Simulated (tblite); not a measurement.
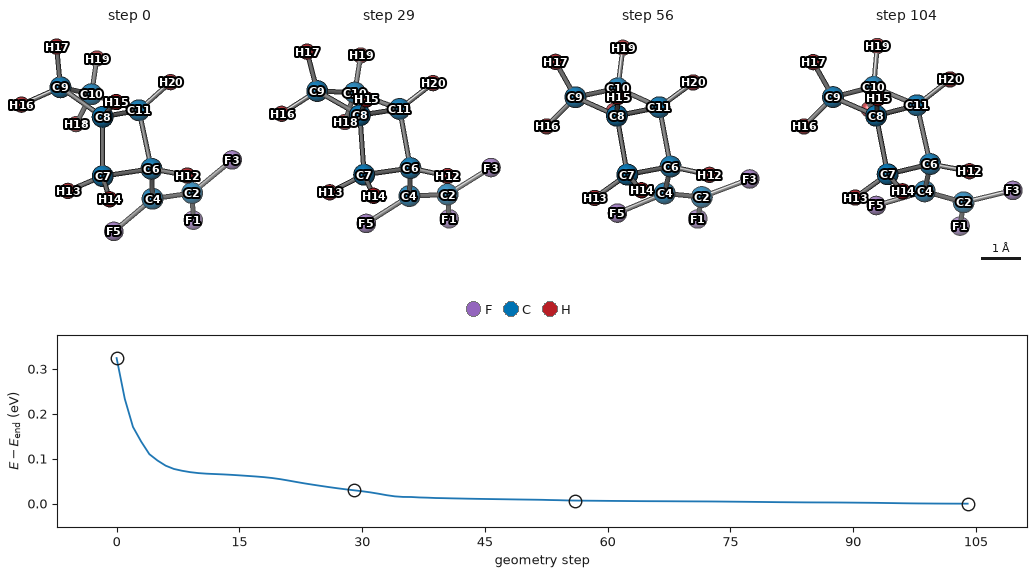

Frames of a relaxation of C₈H₉F₃, marked on the history of the run. A ball-and-stick model, seen from a free direction.

The calculation used GFN2-xTB geometry optimisation, gas phase (tblite). 

Q: What happens along the run?

A: Over 104 geometry steps the energy falls by 0.324 eV. The atom that moves furthest after the best rigid fit is F3 (0.79 Å). Largest moves by element: F 0.79 Å, H 0.71 Å, C 0.32 Å. Near-neighbour distances that change, for instance: C2–F3 1.364 → 1.330 Å, C8–C11 1.528 → 1.541 Å, C10–C11 1.546 → 1.535 Å, C6–C11 1.541 → 1.551 Å. Bond angles that change, for instance: F1–C2–F3 118.2° → 110.7°, C8–C11–H20 117.3° → 123.9°, F1–C2–C4 120.4° → 126.5°. Among other motions, torsion angles change about C4–C6 by about 25°. From step 0 to 29: H16 moves most (0.30 Å), energy −0.295 eV. From step 29 to 56: H16 moves most (0.47 Å), energy −0.023 eV. From step 56 to 104: F3 moves most (0.34 Å), energy −0.007 eV.

| step | E − E(0), eV |
| --- | --- |
| 0 | 0.0000 |
| 1 | -0.0909 |
| 2 | -0.1534 |
| 3 | -0.1860 |
| 4 | -0.2141 |
| 5 | -0.2283 |
| 6 | -0.2398 |
| 7 | -0.2470 |
| 8 | -0.2511 |
| 9 | -0.2541 |
| 10 | -0.2563 |
| 15 | -0.2613 |
| 20 | -0.2698 |
| 25 | -0.2849 |
| 30 | -0.2966 |
| 35 | -0.3093 |
| 40 | -0.3121 |
| 45 | -0.3139 |
| 50 | -0.3152 |
| 55 | -0.3171 |
| 59 | -0.3179 |
| 64 | -0.3187 |
| 69 | -0.3191 |
| 74 | -0.3197 |
| 79 | -0.3206 |
| 84 | -0.3214 |
| 89 | -0.3219 |
| 94 | -0.3229 |
| 99 | -0.3240 |
| 104 | -0.3243 |

The GFN2-xTB geometry optimisation behind this (20 atoms in its input) took 1.2 s on 2 threads of Intel Xeon Platinum 8259CL, with a peak memory of 0.18 GiB. The host was shared with other jobs, which can slow a run.
